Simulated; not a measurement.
# Li2O (111) on Al(111): work function and capacitance, part 4 of 7

How does Li2O (111) on Al(111) act as a gate dielectric or work-function layer?

Plane-wave DFT, PBE-D3(BJ), built-in PAW.

So far, work function, upper face (eV): step 2 (the bare metal) 4.06; step 3 (25 atoms, units 1) 2.96.

### Step 7. Field on, atoms free, 25 atoms, units 1, field -0.1 V/Å

The opposite sign, again from the field-free geometry; the difference of the two cancels what relaxes without a field.

Contents of input.yaml:

```yaml
crystal:
  lattice:
    - [5.6583213037, 7.0e-10, 0.0]
    - [-2.8291606525, 4.9002499914, 0.0]
    - [0.0, 0.0, 28.5086761203]
  atoms:
    - { symbol: Al, position: [0.0, 0.0, 0.3156933686] }
    - { symbol: Al, position: [0.0, 0.5, 0.3156933686] }
    - { symbol: Al, position: [0.5, 0.0, 0.3156933686] }
    - { symbol: Al, position: [0.5, 0.5, 0.3156933686] }
    - { symbol: Al, position: [0.3333333333, 0.1666666667, 0.3985149042] }
    - { symbol: Al, position: [0.3333333333, 0.6666666667, 0.3985149042] }
    - { symbol: Al, position: [0.8333333333, 0.1666666667, 0.3985149042] }
    - { symbol: Al, position: [0.8333333333, 0.6666666667, 0.3985149042] }
    - { symbol: Al, position: [0.1666666667, 0.3333333333, 0.4785902971] }
    - { symbol: Al, position: [0.1629161851, 0.8318006246, 0.4778720104] }
    - { symbol: Al, position: [0.6688844395, 0.3370838149, 0.4778720104] }
    - { symbol: Al, position: [0.6681993754, 0.8311155605, 0.4778720104] }
    - { symbol: Al, position: [-0.0051711195, 0.0002053496, 0.5610781769] }
    - { symbol: Al, position: [0.0053764691, 0.5051711195, 0.5610781769] }
    - { symbol: Al, position: [0.5, 0.0, 0.554392968] }
    - { symbol: Al, position: [0.4997946504, 0.4946235309, 0.5610781769] }
    - { symbol: Li, position: [0.1666666667, 0.3333333333, 0.6501075536] }
    - { symbol: Li, position: [0.5, 0.0, 0.6510348581] }
    - { symbol: Li, position: [0.8333333333, 0.6666666667, 0.6500180347] }
    - { symbol: O, position: [0.1653795427, 0.6655401207, 0.673774771] }
    - { symbol: O, position: [0.500160578, 0.3346204573, 0.673774771] }
    - { symbol: O, position: [0.8344598793, -0.000160578, 0.673774771] }
    - { symbol: Li, position: [0.1650960835, -0.0001709526, 0.6945348488] }
    - { symbol: Li, position: [0.5001709526, 0.6652670362, 0.6945348488] }
    - { symbol: Li, position: [0.8347329638, 0.3349039165, 0.6945348488] }
kpoints:
  mp_grid: { grid: [6, 6, 1] }
hamiltonian:
  xc: pbe
  dispersion: d3bj
scf:
  occupations: { method: fermi_dirac, width: 0.1 }
  convergence: { dr2_threshold: 1.0e-10 }
efield:
  axis: 3
  dipole_correction: true
  ramp_position: 0.9744
  ramp_width: 0.0638
  amplitude: -0.1
relax:
  f_tol: 0.001
  max_steps: 60
  constraints: [{ sites: [0, 1, 2, 3, 4, 5, 6, 7] }]
output:
  write_potential: true
  write_density: true
  volumetric_format: npy
```

Launch:

```sh
> dft run input.yaml --threads 4 --pin off --max-ram 8192MiB --backend cpu --events-out ev --progress --plain --runs-dir out
```

Numbers of over 12 decimals in the logs are rounded to 6 here.

Output:

```text
[...]
Crystal: 25 atoms, lattice volume = 790.465 Å³
Basis set: ecut = 420 eV, 15479 PW (Γ), exchange–correlation on 80×80×384 points (8 copies of the dense FFT grid, shifted against one another)
Bands: 67, of which v1, the nominal top of the filled ones, is band 42 counted from 1 (41 counted from 0)
Symmetry: 3 space group operations
[...]
k-points: 8 of 36 (time reversal used)
[...]
SCF iter   1: F=—  HF=-11555.635328 eV  |F-HF|=—  |Δ(HF+E_count)|=         —  Δρ=5.72e-2  dr2=7.09e1  ethr=3.10e-3  p=-0.216 e·Å  D=-4.94e-2 V/Å  ΔV_dip=1.41 eV  dr2_dipole=1.60e1  V_vac-E_F(+/−)=6.38/7.59 eV  ⟨swp⟩=12.0  Hψ=3351  notcnv=0  defer=18
[...]
SCF iter  16: F=-11541.068887 eV  HF=-11541.068887 eV  |F-HF|=7.28e-12  |Δ(HF+E_count)|=  6.71e-10  Δρ=3.78e-8  dr2=3.65e-11  ethr=1.00e-12  p=-0.042 e·Å  D=-9.53e-3 V/Å  ΔV_dip=0.27 eV  dr2_dipole=8.88e-15  V_vac-E_F(+/−)=2.22/4.57 eV  ⟨swp⟩=8.0  Hψ=2506  notcnv=0
SCF 1 converged in 16 iterations: F = -11541.068887 eV  dr2 = 3.65e-11
[...]
relax step   1: F+E_penalty+E_count = -11541.06888662 eV  Δ(F+E_penalty+E_count) = +0.000e0 eV  max|allowed force component| = 3.714e-2 eV/Å  Δτ_max = 0.0000 Å  (16 SCF iters, accepted)
[...]
SCF iter   9: F=-11541.069210 eV  HF=-11541.069210 eV  |F-HF|=9.09e-12  |Δ(HF+E_count)|=  2.96e-10  Δρ=2.67e-8  dr2=1.21e-11  ethr=1.00e-12  p=-0.048 e·Å  D=-1.09e-2 V/Å  ΔV_dip=0.31 eV  dr2_dipole=1.67e-12  V_vac-E_F(+/−)=2.26/4.57 eV  ⟨swp⟩=7.2  Hψ=2389  notcnv=0
SCF 2 converged in 9 iterations: F = -11541.069210 eV  dr2 = 1.21e-11
relax step   2: F+E_penalty+E_count = -11541.06921045 eV  Δ(F+E_penalty+E_count) = -3.238e-4 eV  max|allowed force component| = 9.990e-3 eV/Å  Δτ_max = 0.0108 Å  (9 SCF iters, accepted)
SCF iter   1: F=—  HF=-11541.069217 eV  |F-HF|=—  |Δ(HF+E_count)|=         —  Δρ=3.87e-5  dr2=1.41e-4  ethr=2.38e-6  p=-0.048 e·Å  D=-1.09e-2 V/Å  ΔV_dip=0.31 eV  dr2_dipole=4.18e-5  V_vac-E_F(+/−)=2.26/4.57 eV  ⟨swp⟩=3.9  Hψ=1007  notcnv=0  defer=51
[...]
SCF iter   7: F=-11541.069257 eV  HF=-11541.069257 eV  |F-HF|=1.51e-10  |Δ(HF+E_count)|=   4.16e-9  Δρ=6.16e-8  dr2=4.28e-11  ethr=1.00e-12  p=-0.049 e·Å  D=-1.12e-2 V/Å  ΔV_dip=0.32 eV  dr2_dipole=9.10e-13  V_vac-E_F(+/−)=2.27/4.57 eV  ⟨swp⟩=6.6  Hψ=2872  notcnv=0
SCF 3 converged in 7 iterations: F = -11541.069257 eV  dr2 = 4.28e-11
[...]
relax step   3: F+E_penalty+E_count = -11541.06925663 eV  Δ(F+E_penalty+E_count) = -4.617e-5 eV  max|allowed force component| = 2.810e-3 eV/Å  Δτ_max = 0.0023 Å  (7 SCF iters, accepted)
[...]
relax step   4: F+E_penalty+E_count = -11541.06925821 eV  Δ(F+E_penalty+E_count) = -1.584e-6 eV  max|allowed force component| = 1.604e-3 eV/Å  Δτ_max = 0.0003 Å  (6 SCF iters, accepted)
SCF iter   1: F=—  HF=-11541.069203 eV  |F-HF|=—  |Δ(HF+E_count)|=         —  Δρ=8.22e-6  dr2=1.23e-6  ethr=2.74e-8  p=-0.049 e·Å  D=-1.12e-2 V/Å  ΔV_dip=0.32 eV  dr2_dipole=1.54e-9  V_vac-E_F(+/−)=2.27/4.57 eV  ⟨swp⟩=2.2  Hψ=921  notcnv=0  defer=51
[...]
SCF iter   5: F=-11541.069259 eV  HF=-11541.069259 eV  |F-HF|=9.09e-11  |Δ(HF+E_count)|=   1.75e-9  Δρ=7.82e-8  dr2=7.46e-11  ethr=1.00e-12  p=-0.049 e·Å  D=-1.12e-2 V/Å  ΔV_dip=0.32 eV  dr2_dipole=7.98e-12  V_vac-E_F(+/−)=2.27/4.57 eV  ⟨swp⟩=8.0  Hψ=2594  notcnv=0
SCF 5 converged in 5 iterations: F = -11541.069259 eV  dr2 = 7.46e-11
relax step   5: F+E_penalty+E_count = -11541.06925899 eV  Δ(F+E_penalty+E_count) = -7.800e-7 eV  max|allowed force component| = 2.497e-4 eV/Å  Δτ_max = 0.0006 Å  (5 SCF iters, accepted)
[...]
SCF converged after 5 iterations
Free energy (F): -11541.069259 eV
[...]
Internal energy: -11540.822601 eV  (E = F + TS)
E sigma→0 (E₀):  -11540.945930 eV
Entropy (-TS):   -0.246658 eV (-9.866 meV/atom)
Fermi energy:    1.096120 eV
Dipole field:    D = -0.011240 V/Å  (p = -0.049102 e·Å, saw-weighted, corrected)
Work function:   not extracted (applied field tilts the vacuum); planar V_es + V_field profile in the machine report
[...]
--- Forces (eV/Å), atoms counted from 1 ---
  atom   1  Al    -0.00445561    -0.00601566     0.11751319
  atom   2  Al    -0.00298191     0.00686650     0.11751319
  atom   3  Al     0.00000000    -0.00000000     0.09922446
  atom   4  Al     0.00743752    -0.00085084     0.11751319
  atom   5  Al     0.00489360     0.00730747    -0.09055071
  atom   6  Al    -0.00877526     0.00058425    -0.09055071
  atom   7  Al     0.00388166    -0.00789172    -0.09055071
  atom   8  Al    -0.00000000    -0.00000000    -0.18009520
  atom   9  Al     0.00000000     0.00000000    -0.00003191
  atom  10  Al    -0.00003333    -0.00002097     0.00001737
  atom  11  Al    -0.00000149     0.00003935     0.00001737
  atom  12  Al     0.00003482    -0.00001838     0.00001737
  atom  13  Al     0.00002124     0.00000497    -0.00002548
  atom  14  Al    -0.00000631    -0.00002088    -0.00002548
  atom  15  Al    -0.00000000     0.00000000    -0.00001072
  atom  16  Al    -0.00001493     0.00001591    -0.00002548
  atom  17  Li    -0.00000000     0.00000000     0.00020862
  atom  18  Li    -0.00000000     0.00000000    -0.00003103
  atom  19  Li    -0.00000000     0.00000000    -0.00004890
  atom  20  O     -0.00008587     0.00023874     0.00001032
  atom  21  O      0.00024969    -0.00004500     0.00001032
  atom  22  O     -0.00016382    -0.00019374     0.00001032
  atom  23  Li     0.00004868    -0.00002030    -0.00003729
  atom  24  Li    -0.00000676     0.00005231    -0.00003729
  atom  25  Li    -0.00004192    -0.00003201    -0.00003729
  max |Σ_I F_I| component: 2.50e-6 eV/Å
--- Band table (eV; the first three rows and the last of 8) ---
  k-point 0: bands = [... 38 lower, -0.4952, -0.1614, -0.1614, 0.6700, 0.9216, 1.0518, 1.0638, 1.0638, ... 21 higher]
  k-point 1: bands = [... 38 lower, -0.2325, -0.0831, -0.0209, 0.3484, 0.4907, 0.8284, 0.9394, 1.5899, ... 21 higher]
  k-point 2: bands = [... 38 lower, 0.1847, 0.2360, 0.7516, 1.2559, 1.3556, 1.3717, 1.7883, 1.9082, ... 21 higher]
  k-point 7: bands = [... 38 lower, -0.1780, 0.4157, 0.4308, 1.5123, 2.2431, 2.2929, 2.3682, 2.9741, ... 21 higher]
--- Relaxed structure (5 steps of the walk, 5 accepted, 0 SCFs on fresh bases) ---
  F+E_penalty+E_count = -11541.06925899 eV   max|allowed force component| = 2.497e-4 eV/Å
  atoms:
    - { symbol: Al, position: [2.127927465308138e-18, -2.927779546650942e-17, 0.315693] }
    - { symbol: Al, position: [5.551115123125783e-17, 0.5, 0.315693] }
    - { symbol: Al, position: [0.5, -2.927779546166266e-17, 0.315693] }
    - { symbol: Al, position: [0.500000, 0.5, 0.315693] }
    - { symbol: Al, position: [0.333333, 0.166667, 0.398515] }
    - { symbol: Al, position: [0.333333, 0.666667, 0.398515] }
    - { symbol: Al, position: [0.833333, 0.166667, 0.398515] }
    - { symbol: Al, position: [0.833333, 0.666667, 0.398515] }
    - { symbol: Al, position: [0.166667, 0.333333, 0.478582] }
    - { symbol: Al, position: [0.163007, 0.831859, 0.477882] }
    - { symbol: Al, position: [0.668851, 0.336993, 0.477882] }
    - { symbol: Al, position: [0.668141, 0.831149, 0.477882] }
    - { symbol: Al, position: [-0.00493302, 0.000223187, 0.561031] }
    - { symbol: Al, position: [0.0051562, 0.504933, 0.561031] }
    - { symbol: Al, position: [0.5, -2.927779546166266e-17, 0.554490] }
    - { symbol: Al, position: [0.499777, 0.494844, 0.561031] }
    - { symbol: Li, position: [0.166667, 0.333333, 0.650312] }
    - { symbol: Li, position: [0.5, -2.927779546166266e-17, 0.651301] }
    - { symbol: Li, position: [0.833333, 0.666667, 0.650233] }
    - { symbol: O, position: [0.165487, 0.665639, 0.674172] }
    - { symbol: O, position: [0.500153, 0.334513, 0.674172] }
    - { symbol: O, position: [0.834361, -0.000152768, 0.674172] }
    - { symbol: Li, position: [0.165099, -0.000152106, 0.694729] }
    - { symbol: Li, position: [0.500152, 0.665251, 0.694729] }
    - { symbol: Li, position: [0.834749, 0.334901, 0.694729] }
```

It took 3 min on 4 threads of AMD EPYC (Zen 3), shared host; peak memory 1.5 GiB; 8.1 min of CPU time.

Relaxation path:

```csv
step,energy less that of the first step (eV),largest force component (eV/Å)
1,0.0000,0.0371
2,-0.0003,0.0100
3,-0.0004,0.0028
4,-0.0004,0.0016
5,-0.0004,0.0003
```

The run keeps the 3 symmetry operations that it works with, so distortions that break them were not tested.

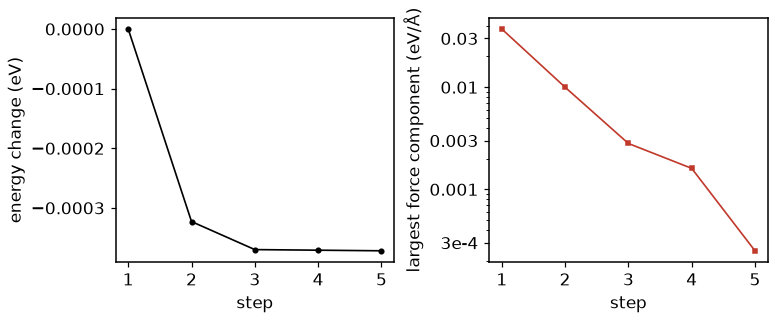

Energy and largest force along the relaxation.

The atoms that moved most (Å):

```csv
atom,dx,dy,dz,length
O21,0.000,-0.001,0.011,0.011
O20,0.000,0.000,0.011,0.011
O22,-0.001,0.000,0.011,0.011
Li18,0.000,0.000,0.008,0.008
Li19,0.000,0.000,0.006,0.006
Li17,0.000,0.000,0.006,0.006
Li25,0.000,0.000,0.006,0.006
Li23,0.000,0.000,0.006,0.006
```

Numbers from this step:

| Item | Value |
| --- | --- |
| energy at zero smearing | -11540.9459 eV |
| dipole along the normal | -0.04910 e·Å |

The relaxation took 5 steps and lowered the energy by 3.7e-4 eV; the largest force on the free atoms ends at 2.5e-4 eV/Å.

The dipole is -0.0491 e·Å.

(Continued in part 5 of 7.)

[Logs are printed without paths, hosts, clocks, repeated set-up lines and the standing remarks that a program may print on its own settings, such as how far it seeks lower states.]

[Hosts, paths, dates, database ids (printed as entryN), source tags and the programs' standing remarks are cut or masked in the printed files.]

[Maps of the electrostatic potential energy from the program leave out the sawtooth potential of an applied field or a dipole correction, so their vacuum need not be flat; planar profiles and work functions include it.]
